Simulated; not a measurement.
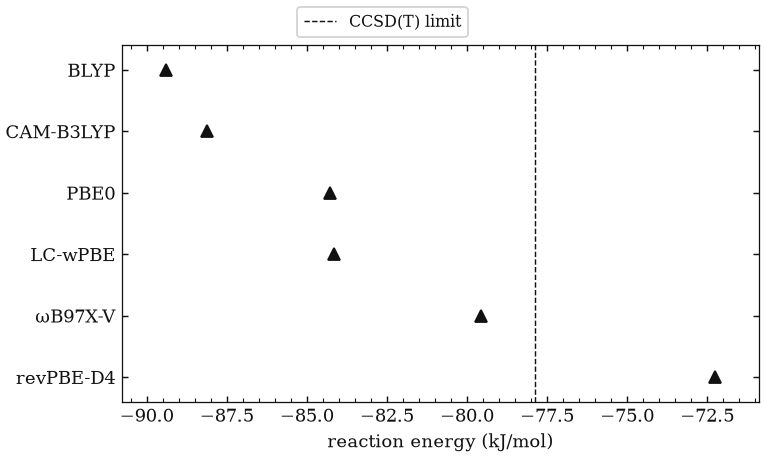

Electronic reaction energy of C₂H₉BSSi (CCBS[SiH3]) + H₂ ([H][H]) → CH₇BSSi (CBS[SiH3]) + CH₄ (C) (SMILES in brackets) at several levels (functionals in def2-TZVPP unless a basis is named), isolated molecules at PBE0-D4 triple-zeta geometries, minima by their frequencies, no zero-point or thermal terms. The line is frozen-core CCSD(T) at the basis limit (MP2 extrapolated from triple and quadruple zeta, plus CCSD(T) less MP2 in a smaller set). No dispersion term is added to BLYP, CAM-B3LYP, PBE0 and LC-wPBE.

What do zero-point energy and temperature add?

Answer. Zero-point change 15.0 kJ/mol; at 298.15 K and 1 bar the CCSD(T) limit plus thermal terms gives an enthalpy of reaction of −64.9 and a free energy of −71.2 kJ/mol (harmonic PBE0-D4 modes, ideal gas).

What range do the values span, the line included?

Answer. From −89.4 kJ/mol (BLYP) to −72.2 kJ/mol (revPBE-D4).

Known limits of this run: one conformer of each flexible molecule.
